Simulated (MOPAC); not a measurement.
# Single-point calculation, with input and output: CHClGeNO (charge +1)

The run: single-point calculation of CHClGeNO, charge +1. Method and program: PM6, closed shell (MOPAC 23.2.5).

The geometry was optimised with PM6.

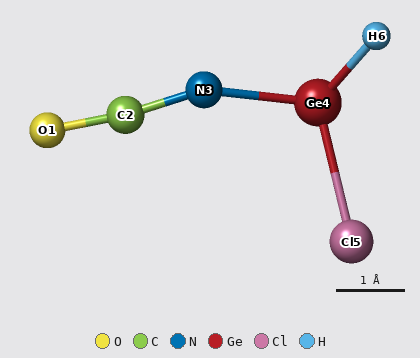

The input geometry (ball-and-stick view, seen on its broad side; atoms are numbered from 1 in the order of the input). Sticks mark near contacts. Bond lengths as drawn: Cl–Ge 2.14 Å, C–N 1.22 Å, C–O 1.18 Å, Ge–H 1.49 Å and Ge–N 1.72 Å.

### The input (input.mop)
```
DISP CHARGE=1 1SCF PM6 AUX(PRECISION=6) THREADS=1
CHClGeNO charge 1

O     -0.058550 1    -1.723458 1    -2.239600 1
C     -0.193166 1    -0.996619 1    -1.325059 1
N     -0.466797 1    -0.308894 1    -0.352291 1
Ge    -0.157692 1     1.006491 1     0.708615 1
Cl     1.939937 1     1.021218 1     1.136725 1
H     -1.040899 1     1.055542 1     1.908401 1
```

Launched with:
```bash
mopac input.mop
```

### What the program printed
```
MOPAC v23.2.5
PM6 CALCULATION RESULTS

 *  PM6        - The PM6 Hamiltonian to be used
 *
 *
 *
 *                 CHARGE ON SYSTEM = +1
 *
 *
 *
 *  1SCF       - DO 1 SCF AND THEN STOP
 *  THREADS=1  - MULTI-THREADING NOT USED
 *  AUX        - OUTPUT AUXILIARY INFORMATION
 *  DISP       - PRINT DISPERSION AND HYDROGEN BOND ENERGIES
DISP CHARGE=1 1SCF PM6 AUX(PRECISION=6) THREADS=1
 CHClGeNO charge 1

   ATOM   CHEMICAL          X               Y               Z
  NUMBER   SYMBOL      (ANGSTROMS)     (ANGSTROMS)     (ANGSTROMS)

     1       O         -0.05855000  *  -1.72345800  *  -2.23960000  *
     2       C         -0.19316600  *  -0.99661900  *  -1.32505900  *
     3       N         -0.46679700  *  -0.30889400  *  -0.35229100  *
     4      Ge         -0.15769200  *   1.00649100  *   0.70861500  *
     5      Cl          1.93993700  *   1.02121800  *   1.13672500  *
     6       H         -1.04089900  *   1.05554200  *   1.90840100  *

          CARTESIAN COORDINATES

    NO.       ATOM           X           Y           Z

     1         O         -0.0586     -1.7235     -2.2396
     2         C         -0.1932     -0.9966     -1.3251
     3         N         -0.4668     -0.3089     -0.3523
     4        Ge         -0.1577      1.0065      0.7086
     5        Cl          1.9399      1.0212      1.1367
     6         H         -1.0409      1.0555      1.9084

           Empirical Formula: C H N O Ge Cl  =     6 atoms

      MOLECULAR POINT GROUP   :   C1

      RHF CALCULATION, NO. OF DOUBLY OCCUPIED LEVELS = 13

 -------------------------------------------------------------------------------
 DISP CHARGE=1 1SCF PM6 AUX(PRECISION=6) THREADS=1
 CHClGeNO charge 1

     1SCF WAS SPECIFIED, SO BFGS WAS NOT USED
     SCF FIELD WAS ACHIEVED

                              PM6 CALCULATION

          FINAL HEAT OF FORMATION =        138.40824 KCAL/MOL =     579.10008 KJ/MOL

          TOTAL ENERGY            =     -21547.73331 KCAL/MOL = ELECTRONIC ENERGY + CORE-CORE REPULSION
          ENERGY OF ATOMS         =      21686.14156 KCAL/MOL
                              SUM =        138.40824 KCAL/MOL
          DISPERSION ENERGY       =          0.00000 KCAL/MOL
                              SUM =        138.40824 KCAL/MOL = FINAL HEAT OF FORMATION

          TOTAL ENERGY            =       -934.39815 EV
          ELECTRONIC ENERGY       =      -2428.78922 EV
          CORE-CORE REPULSION     =       1494.39106 EV
          COSMO AREA              =        129.77 SQUARE ANGSTROMS
          COSMO VOLUME            =        118.59 CUBIC ANGSTROMS

          IONIZATION POTENTIAL    =         15.953361 EV
          HOMO LUMO ENERGIES (EV) =        -15.953 -7.554
          NO. OF FILLED LEVELS    =         13
          MOLECULAR WEIGHT        =        151.0680         POINT GROUP:  C1

          MOLECULAR DIMENSIONS (Angstroms)

            Atom       Atom       Distance
            H     6    O     1     5.08859
           Cl     5    O     1     2.82591
            H     6   Ge     4     0.52578

          SCF CALCULATIONS        =          1

          WALL-CLOCK TIME         =      0.016 SECONDS
          COMPUTATION TIME        =      0.013 SECONDS

   ATOM   CHEMICAL          X               Y               Z
  NUMBER   SYMBOL      (ANGSTROMS)     (ANGSTROMS)     (ANGSTROMS)

     1       O         -0.05855000  *  -1.72345800  *  -2.23960000  *
     2       C         -0.19316600  *  -0.99661900  *  -1.32505900  *
     3       N         -0.46679700  *  -0.30889400  *  -0.35229100  *
     4      Ge         -0.15769200  *   1.00649100  *   0.70861500  *
     5      Cl          1.93993700  *   1.02121800  *   1.13672500  *
     6       H         -1.04089900  *   1.05554200  *   1.90840100  *

                             CARTESIAN COORDINATES

   1    O       -0.058550000    -1.723458000    -2.239600000
   2    C       -0.193166000    -0.996619000    -1.325059000
   3    N       -0.466797000    -0.308894000    -0.352291000
   4   Ge       -0.157692000     1.006491000     0.708615000
   5   Cl        1.939937000     1.021218000     1.136725000
   6    H       -1.040899000     1.055542000     1.908401000

           Empirical Formula: C H N O Ge Cl  =     6 atoms

      MOLECULAR POINT GROUP   :   C1

                  EIGENVALUES
 -38.58562 -37.78779 -31.30304 -27.33169 -22.96265 -21.40910 -21.37427 -20.39246
 -18.60644 -17.01842 -16.41213 -16.09419 -15.95336  -7.55391  -5.79210  -5.35864
  -3.95272  -3.58841  -3.02460  -1.67827  -0.11375  83.33410  83.53532  83.59021
  84.49468  84.49616

              NET ATOMIC CHARGES AND DIPOLE CONTRIBUTIONS

  ATOM NO.   TYPE          CHARGE      No. of ELECS.   s-Pop       p-Pop       d-Pop
    1          O          -0.145875        6.1459     1.85717     4.28870
    2          C           0.620730        3.3793     1.05291     2.32636
    3          N          -0.694705        5.6947     1.60002     4.09469
    4         Ge           1.314296        2.6857     1.16101     1.52470
    5         Cl          -0.198372        7.1984     1.99814     5.19655     0.00368
    6          H           0.103925        0.8961     0.89607
 DIPOLE           X         Y         Z       TOTAL
 POINT-CHG.    -3.819     3.061     1.961     5.273
 HYBRID         0.727    -0.174    -1.066     1.301
 SUM           -3.092     2.888     0.896     4.325

          ATOMIC ORBITAL ELECTRON POPULATIONS

     Atom    s        px        py        pz      x^2-y^2     xz        z^2       yz        xy
    1  O   1.85717   1.57644   1.39816   1.31410
    2  C   1.05291   0.75776   0.78795   0.78064
    3  N   1.60002   1.51511   1.30705   1.27253
    4 Ge   1.16101   0.64104   0.34949   0.53417
    5 Cl   1.99814   1.38579   1.90918   1.90158   0.00186   0.00074   0.00056   0.00006   0.00046
    6  H   0.89607

 *                    *
 * JOB ENDED NORMALLY *
 *                    *

 TOTAL JOB TIME:             0.02 SECONDS

 == MOPAC DONE ==
```

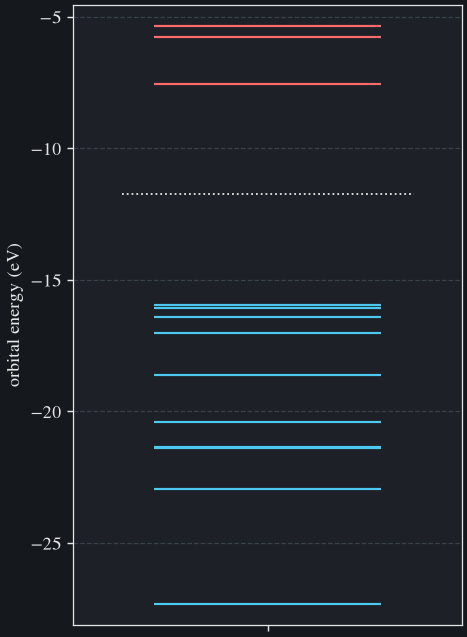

Orbital energies near the frontier; the dotted line parts filled from empty levels, and levels within 0.02 eV of each other stand side by side. Highest filled −15.95 eV, lowest empty −7.55 eV, 8.40 eV apart.

### Summary

```json
{"quantity": "outcome", "value": "converged"}
{"quantity": "total energy", "value": "−34.338499 hartree"}
{"quantity": "dispersion energy", "value": "0.000000 hartree"}
{"quantity": "heat of formation", "value": "138.41 kcal/mol"}
{"quantity": "basis functions", "value": "26"}
{"quantity": "HOMO", "value": "−15.95 eV"}
{"quantity": "LUMO", "value": "−7.55 eV"}
{"quantity": "hardware", "value": "1 thread of Arm Neoverse N1, 54 GiB of memory available, shared host"}
{"quantity": "peak memory", "value": "0.092 GiB"}
```

### Notes

MOPAC's energies along a path are heats of formation.
